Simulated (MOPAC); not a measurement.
**Energy and gradient calculation of CH4BrFSi**

CH4BrFSi, computed with PM7, closed shell, dispersion built in (MOPAC 23.2.5).

The geometry comes from this level: GFN2-xTB.

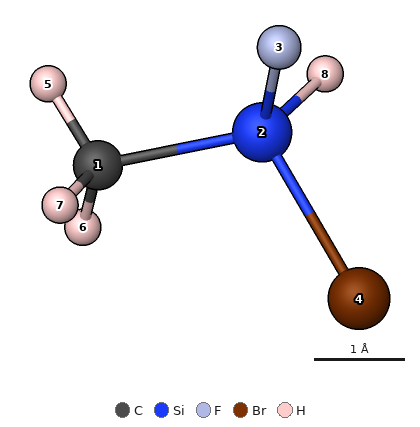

The input geometry (ball-and-stick view, seen at a tilt; atoms are numbered from 1 in the order of the input). Bond lengths as drawn: Br–Si 2.20 Å, C–H 1.09 Å, C–Si 1.88 Å, F–Si 1.60 Å and H–Si 1.45 Å.

Input file (job.mop)
```
PM7 1SCF DISP GRADIENTS BONDS AUX(PRECISION=9) THREADS=1
CH4BrFSi, PM7

C -0.270010 1 0.986970 1 0.202130 1
Si 0.379370 1 -0.730750 1 -0.208280 1
F 0.999700 1 -1.386610 1 1.118480 1
Br -1.295100 1 -2.054430 1 -0.761370 1
H 0.537280 1 1.643490 1 0.514230 1
H -0.757320 1 1.443630 1 -0.655060 1
H -0.996750 1 0.946840 1 1.011560 1
H 1.402820 1 -0.849150 1 -1.221670 1
```

Machine: 1 thread of Arm Neoverse V2, 24 GiB of memory available, shared host.

Launched with:
```bash
mopac job.mop
```

What the program printed
```
MOPAC v23.2.5
PM7 CALCULATION RESULTS

 *  PM7        - The PM7 Hamiltonian to be used
 *  1SCF       - DO 1 SCF AND THEN STOP
 *  THREADS=1  - MULTI-THREADING NOT USED
 *  AUX        - OUTPUT AUXILIARY INFORMATION
 *  GRADIENTS  - ALL GRADIENTS TO BE PRINTED
 *  DISP       - PRINT DISPERSION AND HYDROGEN BOND ENERGIES
 *  BONDS      - FINAL BOND-ORDER MATRIX TO BE PRINTED
PM7 1SCF DISP GRADIENTS BONDS AUX(PRECISION=9) THREADS=1
 CH4BrFSi, PM7

   ATOM   CHEMICAL          X               Y               Z
  NUMBER   SYMBOL      (ANGSTROMS)     (ANGSTROMS)     (ANGSTROMS)

     1       C         -0.27001000  *   0.98697000  *   0.20213000  *
     2      Si          0.37937000  *  -0.73075000  *  -0.20828000  *
     3       F          0.99970000  *  -1.38661000  *   1.11848000  *
     4      Br         -1.29510000  *  -2.05443000  *  -0.76137000  *
     5       H          0.53728000  *   1.64349000  *   0.51423000  *
     6       H         -0.75732000  *   1.44363000  *  -0.65506000  *
     7       H         -0.99675000  *   0.94684000  *   1.01156000  *
     8       H          1.40282000  *  -0.84915000  *  -1.22167000  *

          CARTESIAN COORDINATES

    NO.       ATOM           X           Y           Z

     1         C         -0.2700      0.9870      0.2021
     2        Si          0.3794     -0.7308     -0.2083
     3         F          0.9997     -1.3866      1.1185
     4        Br         -1.2951     -2.0544     -0.7614
     5         H          0.5373      1.6435      0.5142
     6         H         -0.7573      1.4436     -0.6551
     7         H         -0.9968      0.9468      1.0116
     8         H          1.4028     -0.8492     -1.2217

           Empirical Formula: C H4 Si F Br  =     8 atoms

      MOLECULAR POINT GROUP   :   C1

      RHF CALCULATION, NO. OF DOUBLY OCCUPIED LEVELS = 13

 -------------------------------------------------------------------------------
 PM7 1SCF DISP GRADIENTS BONDS AUX(PRECISION=9) THREADS=1
 CH4BrFSi, PM7

     1SCF WAS SPECIFIED, SO BFGS WAS NOT USED
     SCF FIELD WAS ACHIEVED

                              PM7 CALCULATION

          FINAL HEAT OF FORMATION =       -131.29764 KCAL/MOL =    -549.34933 KJ/MOL

          TOTAL ENERGY            =     -22363.32361 KCAL/MOL = ELECTRONIC ENERGY + CORE-CORE REPULSION
          ENERGY OF ATOMS         =      22232.31866 KCAL/MOL
                              SUM =       -131.00495 KCAL/MOL
          DISPERSION ENERGY       =         -0.29269 KCAL/MOL
                              SUM =       -131.29764 KCAL/MOL = FINAL HEAT OF FORMATION

          TOTAL ENERGY            =       -969.76550 EV
          ELECTRONIC ENERGY       =      -2379.43651 EV
          CORE-CORE REPULSION     =       1409.67102 EV
          COSMO AREA              =        122.44 SQUARE ANGSTROMS
          COSMO VOLUME            =        113.53 CUBIC ANGSTROMS

          GRADIENT NORM           =         58.01580          =       20.51168 PER ATOM
          IONIZATION POTENTIAL    =         10.577998 EV
          HOMO LUMO ENERGIES (EV) =        -10.578 -0.614
          NO. OF FILLED LEVELS    =         13
          MOLECULAR WEIGHT        =        143.0305         POINT GROUP:  C1

          MOLECULAR DIMENSIONS (Angstroms)

            Atom       Atom       Distance
            H     5   Br     4     4.31965
            H     6    F     3     3.59326
            H     8    H     7     3.36972

          SCF CALCULATIONS        =          1

          WALL-CLOCK TIME         =      0.008 SECONDS
          COMPUTATION TIME        =      0.009 SECONDS

          LARGEST ATOMIC GRADIENTS

          Atom     Label                     Cartesian Gradients           Cartesian Coordinates       |Gradient|
                                           X          Y          Z        X          Y          Z

             2      Si                   4.835     12.500    -31.650    0.37937   -0.73075   -0.20828     34.370
             1       C                 -13.505     26.410     11.524   -0.27001    0.98697    0.20213     31.822
             3       F                   9.332    -13.050     16.600    0.99970   -1.38661    1.11848     23.086
             5       H                  -8.668     -9.139     -4.376    0.53728    1.64349    0.51423     13.334
             6       H                   5.799     -6.874      8.879   -0.75732    1.44363   -0.65506     12.638
             7       H                   7.668      0.949     -9.376   -0.99675    0.94684    1.01156     12.150
             8       H                  -4.539     -7.620      8.001    1.40282   -0.84915   -1.22167     11.945
             4      Br                  -0.922     -3.178      0.397   -1.29510   -2.05443   -0.76137      3.332

       FINAL  POINT  AND  DERIVATIVES

   PARAMETER     ATOM    TYPE            VALUE        GRADIENT
      1          1  C    CARTESIAN X    -0.270010    -13.504636  KCAL/ANGSTROM
      2          1  C    CARTESIAN Y     0.986970     26.409882  KCAL/ANGSTROM
      3          1  C    CARTESIAN Z     0.202130     11.523875  KCAL/ANGSTROM
      4          2 Si    CARTESIAN X     0.379370      4.834681  KCAL/ANGSTROM
      5          2 Si    CARTESIAN Y    -0.730750     12.500341  KCAL/ANGSTROM
      6          2 Si    CARTESIAN Z    -0.208280    -31.649576  KCAL/ANGSTROM
      7          3  F    CARTESIAN X     0.999700      9.331793  KCAL/ANGSTROM
      8          3  F    CARTESIAN Y    -1.386610    -13.049669  KCAL/ANGSTROM
      9          3  F    CARTESIAN Z     1.118480     16.600494  KCAL/ANGSTROM
     10          4 Br    CARTESIAN X    -1.295100     -0.922023  KCAL/ANGSTROM
     11          4 Br    CARTESIAN Y    -2.054430     -3.177570  KCAL/ANGSTROM
     12          4 Br    CARTESIAN Z    -0.761370      0.397013  KCAL/ANGSTROM
     13          5  H    CARTESIAN X     0.537280     -8.667635  KCAL/ANGSTROM
     14          5  H    CARTESIAN Y     1.643490     -9.138551  KCAL/ANGSTROM
     15          5  H    CARTESIAN Z     0.514230     -4.375676  KCAL/ANGSTROM
     16          6  H    CARTESIAN X    -0.757320      5.798974  KCAL/ANGSTROM
     17          6  H    CARTESIAN Y     1.443630     -6.873763  KCAL/ANGSTROM
     18          6  H    CARTESIAN Z    -0.655060      8.878908  KCAL/ANGSTROM
     19          7  H    CARTESIAN X    -0.996750      7.668146  KCAL/ANGSTROM
     20          7  H    CARTESIAN Y     0.946840      0.948941  KCAL/ANGSTROM
     21          7  H    CARTESIAN Z     1.011560     -9.376040  KCAL/ANGSTROM
     22          8  H    CARTESIAN X     1.402820     -4.539303  KCAL/ANGSTROM
     23          8  H    CARTESIAN Y    -0.849150     -7.619612  KCAL/ANGSTROM
     24          8  H    CARTESIAN Z    -1.221670      8.001001  KCAL/ANGSTROM

   ATOM   CHEMICAL          X               Y               Z
  NUMBER   SYMBOL      (ANGSTROMS)     (ANGSTROMS)     (ANGSTROMS)

     1       C         -0.27001000  *   0.98697000  *   0.20213000  *
     2      Si          0.37937000  *  -0.73075000  *  -0.20828000  *
     3       F          0.99970000  *  -1.38661000  *   1.11848000  *
     4      Br         -1.29510000  *  -2.05443000  *  -0.76137000  *
     5       H          0.53728000  *   1.64349000  *   0.51423000  *
     6       H         -0.75732000  *   1.44363000  *  -0.65506000  *
     7       H         -0.99675000  *   0.94684000  *   1.01156000  *
     8       H          1.40282000  *  -0.84915000  *  -1.22167000  *

                             CARTESIAN COORDINATES

   1    C       -0.270010000     0.986970000     0.202130000
   2   Si        0.379370000    -0.730750000    -0.208280000
   3    F        0.999700000    -1.386610000     1.118480000
   4   Br       -1.295100000    -2.054430000    -0.761370000
   5    H        0.537280000     1.643490000     0.514230000
   6    H       -0.757320000     1.443630000    -0.655060000
   7    H       -0.996750000     0.946840000     1.011560000
   8    H        1.402820000    -0.849150000    -1.221670000

           Empirical Formula: C H4 Si F Br  =     8 atoms

      MOLECULAR POINT GROUP   :   C1

                  EIGENVALUES
 -40.42960 -27.00358 -25.77892 -16.95356 -16.22615 -16.11706 -15.17919 -14.76552
 -14.18279 -12.99887 -12.09255 -10.69881 -10.57800  -0.61431   0.15793   1.36441
   5.16573   5.20622   5.72386   6.38415  21.58925  21.76520  22.27914  22.71633
  23.08396 256.86625 257.08426 257.09406 257.60983 257.61075

              NET ATOMIC CHARGES AND DIPOLE CONTRIBUTIONS

  ATOM NO.   TYPE          CHARGE      No. of ELECS.   s-Pop       p-Pop       d-Pop
    1          C          -0.556806        4.5568     1.03903     3.51777
    2         Si           0.343755        3.6562     0.85064     2.53660     0.26901
    3          F          -0.326239        7.3262     1.92762     5.39862
    4         Br          -0.106068        7.1061     1.90522     5.19872     0.00213
    5          H           0.179446        0.8206     0.82055
    6          H           0.176162        0.8238     0.82384
    7          H           0.184106        0.8159     0.81589
    8          H           0.105643        0.8944     0.89436
 DIPOLE           X         Y         Z       TOTAL
 POINT-CHG.     0.094     2.418    -2.086     3.194
 HYBRID        -0.095     0.020     1.055     1.059
 SUM           -0.001     2.437    -1.031     2.646

          ATOMIC ORBITAL ELECTRON POPULATIONS

     Atom    s        px        py        pz      x^2-y^2     xz        z^2       yz        xy
    1  C   1.03903   1.18086   1.15310   1.18382
    2 Si   0.85064   0.89770   0.86130   0.77760   0.04949   0.06549   0.04933   0.04687   0.05782
    3  F   1.92762   1.88435   1.86526   1.64901
    4 Br   1.90522   1.57511   1.70914   1.91447   0.00054   0.00035   0.00028   0.00025   0.00071
    5  H   0.82055
    6  H   0.82384
    7  H   0.81589
    8  H   0.89436

          BONDING CONTRIBUTION OF EACH M.O.

  0.3418  1.0903  1.5973  1.4413  0.7960  0.4807  1.4430  1.7508  1.7460  1.6116
  1.4805  0.1965  0.2565 -1.8383 -1.7466 -1.9813 -1.9318 -1.9310 -1.8671 -1.8625
 -0.1408 -0.1558 -0.2386 -0.2588 -0.2747 -0.0024 -0.0010 -0.0014 -0.0001 -0.0001

            (VALENCIES)   BOND ORDERS

     1  C     (3.907)     2 Si 1.050     6  H 0.942     5  H 0.940     7  H 0.936     4 Br 0.018     3  F 0.017

     2 Si     (4.191)     4 Br 1.129     1  C 1.050     3  F 0.987     8  H 0.964     7  H 0.022     5  H 0.020
                          6  H 0.020

     3  F     (1.049)     2 Si 0.987     4 Br 0.032     1  C 0.017

     4 Br     (1.193)     2 Si 1.129     3  F 0.032     1  C 0.018

     5  H     (0.968)     1  C 0.940     2 Si 0.020

     6  H     (0.969)     1  C 0.942     2 Si 0.020

     7  H     (0.966)     1  C 0.936     2 Si 0.022

     8  H     (0.989)     2 Si 0.964

 *                    *
 * JOB ENDED NORMALLY *
 *                    *

 TOTAL JOB TIME:             0.01 SECONDS

 == MOPAC DONE ==
```

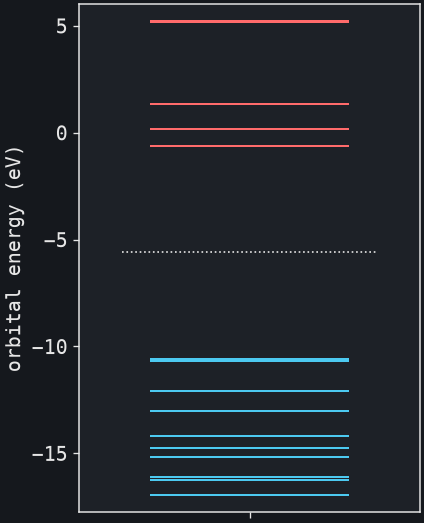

Orbital energies near the frontier; the dotted line parts filled from empty levels, and levels within 0.02 eV of each other stand side by side. Highest filled −10.58 eV, lowest empty −0.61 eV, 9.97 eV apart.

Results in brief

| quantity | value |
| --- | --- |
| outcome | converged |
| total energy | −35.638225 hartree |
| dispersion energy | −0.000466 hartree |
| heat of formation | −131.30 kcal/mol |
| basis functions | 30 |
| largest force | 1.490 eV/Å |
| HOMO | −10.58 eV |
| LUMO | −0.61 eV |
| dipole moment | 2.65 D |
| peak memory | 0.11 GiB |

MOPAC's energies along a path are heats of formation.
